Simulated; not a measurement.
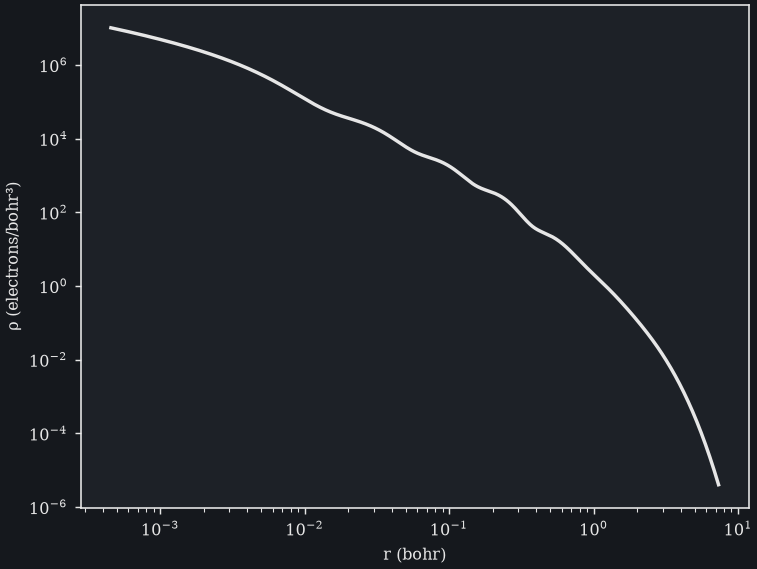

Z = 110.25 with 110 electrons; electrons: [Rn] 5f14 6d9 7s1 (high spin). Level of theory: scalar-relativistic Kohn-Sham, BLYP, spin-polarised, spherical densities, finite nucleus. Computed with the in-house radial solver.

```
Z 110.25
configuration [Rn] 5f14 6d9 7s1
relativity scalar-relativistic
functional b88,lyp
spin polarised
nucleus finite rms 6.0522 fm
c 137.035999084
```

The plot shows the electron density ρ(r) on a logarithmic scale.

### Read the plot.

The density falls from 1.0×10⁷ electrons/bohr³ at the inner end (r = 0.00045 bohr) to 0.001 at r = 4.34 bohr, a common measure of the size of an atom or ion. The steps in the slope mark the shells; the radial density has its minima at 0.013, 0.057, 0.16 and 0.42 bohr.

The run behind this took 0.47 s of wall time on one thread (processor not recorded).
